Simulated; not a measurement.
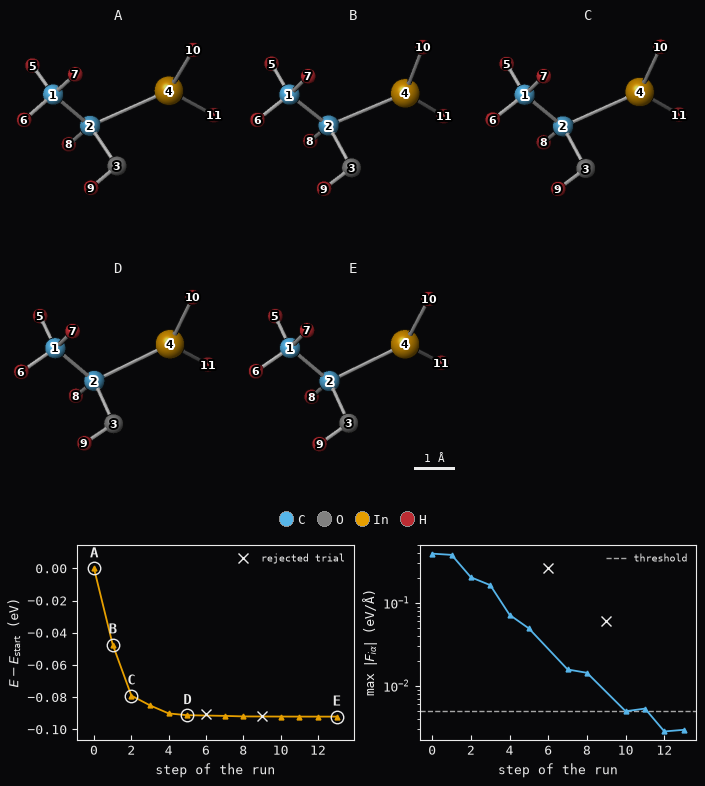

Frames of a relaxation of C2H7InO, marked on the history of the run. Style: ball-and-stick. Shown at a tilt.

The start comes from GFN2-xTB.

All numbers below come from RKS PBE0-D4/def2-TZVP.

Input
```yaml
crystal:
  periodic: [false, false, false]
  atoms:
    - {symbol: C, position_ang: [-0.733630, 1.146400, 0.416400]}
    - {symbol: C, position_ang: [-0.425620, -0.330750, 0.293270]}
    - {symbol: O, position_ang: [0.752480, -0.688650, 1.054030]}
    - {symbol: In, position_ang: [0.717540, -0.950050, -1.517010]}
    - {symbol: H, position_ang: [-1.642860, 1.380250, -0.139000]}
    - {symbol: H, position_ang: [-0.878300, 1.436520, 1.461340]}
    - {symbol: H, position_ang: [0.093440, 1.734120, 0.008360]}
    - {symbol: H, position_ang: [-1.273390, -0.938680, 0.635320]}
    - {symbol: H, position_ang: [0.624250, -0.411360, 1.973010]}
    - {symbol: H, position_ang: [1.786890, 0.233240, -2.208280]}
    - {symbol: H, position_ang: [0.979200, -2.611050, -1.977430]}
basis:
  gaussian: {orbitals: def2-TZVP}
hamiltonian: {xc: pbe0, dispersion: d4}
relax: {f_tol: 0.005, max_steps: 150}
```

Launched with:
```bash
dft run in.yaml --threads 4 --pin off --events-out ev --progress --plain --max-ram 10444MiB
```

Q: Describe the path.

A: The energy falls by 0.092 eV in 11 accepted moves (13 points after the start). Largest force component: 0.39 eV/Å at the start, 0.003 eV/Å at the end. The line search rejected the trial steps at points 6, 9 of the run, counted from 0. H11 moves most after the best rigid fit: 0.30 Å. Largest moves by element: H 0.30 Å, O 0.22 Å, C 0.18 Å, In 0.05 Å. Some distances before and after: C2–In4 2.229 → 2.187 Å, C2–O3 1.447 → 1.432 Å, In4–H10 1.738 → 1.731 Å, C1–H6 1.094 → 1.100 Å. Among the angles between lasting bonds that change: O3–C2–In4 86.6° → 97.8°, In4–C2–H8 119.7° → 110.7°, H10–In4–H11 116.8° → 121.1°. Cost: 47 s on 4 threads of Arm Neoverse V2, on a shared host. From step 0 to 1: H atoms move most (0.19 Å), energy −0.047 eV. From step 1 to 2: H10 moves most (0.07 Å), energy −0.032 eV. From step 2 to 5: H10 moves most (0.11 Å), energy −0.012 eV. From step 5 to 13: H11 moves most (0.08 Å), energy −0.001 eV.

| step | E − E(0), eV | largest force component, eV/Å | note |
| --- | --- | --- | --- |
| 0 | 0.0000 | 0.3931 |  |
| 1 | -0.0473 | 0.3800 |  |
| 2 | -0.0790 | 0.2040 |  |
| 3 | -0.0851 | 0.1640 |  |
| 4 | -0.0901 | 0.0719 |  |
| 5 | -0.0912 | 0.0493 |  |
| 6 | -0.0906 | 0.2643 | rejected |
| 7 | -0.0916 | 0.0158 |  |
| 8 | -0.0919 | 0.0144 |  |
| 9 | -0.0916 | 0.0610 | rejected |
| 10 | -0.0920 | 0.0050 |  |
| 11 | -0.0921 | 0.0053 |  |
| 12 | -0.0921 | 0.0028 |  |
| 13 | -0.0921 | 0.0030 |  |
